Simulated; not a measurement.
## Correcting a cheap level on N-containing molecules

The atomisation enthalpy at 298 K in kJ/mol of 8 N-containing molecules: x at r2SCAN-D4/def2-TZVPP, y from tabulated heats of molecules and atoms (CRC Handbook of Chemistry and Physics). Shapes, held fixed at every level: PBE0-D4/def2-TZVP. Flexible molecules stand in one conformer, not always the lowest. Computed values hold a harmonic thermal term (PBE0-D4/def2-TZVP) and the atoms' spin-orbit lowering. Programs: an electronic-structure code.

| molecule | x (kJ/mol) | y (kJ/mol) |
| --- | --- | --- |
| C3H7N (cyclopropylamine) | 4073 | 4072 |
| C2H8N2 (ethylenediamine) | 4116 | 4141 |
| C4H5N (pyrrole) | 4343 | 4322 |
| C4H7N (isobutyronitrile) | 4827 | 4843 |
| C4H9N (pyrrolidine) | 5301 | 5306 |
| C4H9NO (isobutyramide) | 5845 | 5834 |
| C6H9N (2,5-dimethylpyrrole) | 6726 | ? |
| C6H8N2 (adiponitrile) | 6822 | 6841 |

**Question.** Fit y = c + s·x to the known rows and predict y for C6H9N.

**Answer.** 
1. Means of the 7 rows: x = 5046.71, y = 5051.3.
2. Σ(Δx)² = 6211397, Σ(Δx·Δy) = 6226587, so the slope is 6226587/6211397 = 1.0024.
3. Intercept: 5051.3 − (1.0024) × 5046.71 = -7.5. The largest residual of the fit is 24.
4. C6H9N: -7.5 + 1.0024 × 6726 = 6735 kJ/mol.

The tabulated heats give 6696 kJ/mol, so the prediction is off by +39 kJ/mol, more than the largest residual. Uncorrected, r2SCAN-D4/def2-TZVPP misses it by +30 kJ/mol, and the other rows by 14 on average. The line makes this one worse. Left out in turn, the other rows are missed by 19 kJ/mol on average, worse than no correction.

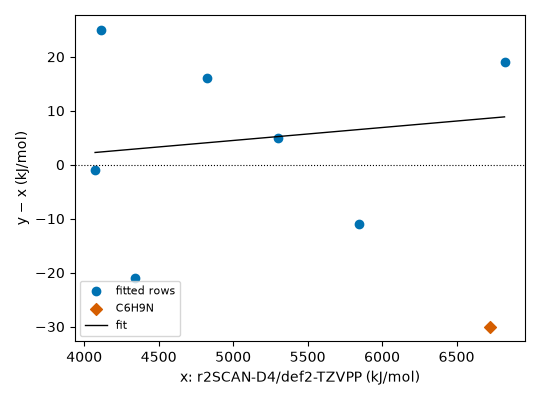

The correction y − x against x, with the fitted line and the withheld molecule.

Time and hardware: 16 timed runs behind this (inputs of 10 to 16 atoms) needed 2.5 s to 6.2 min of wall time each (median 34 s), on 2 to 4 threads of various AMD EPYC, Arm Neoverse and Intel Xeon processors (where recorded), plus one NVIDIA H100 GPU for 6 of the runs. Some hosts and some GPUs were shared, so the times are rough. The program was a development build.
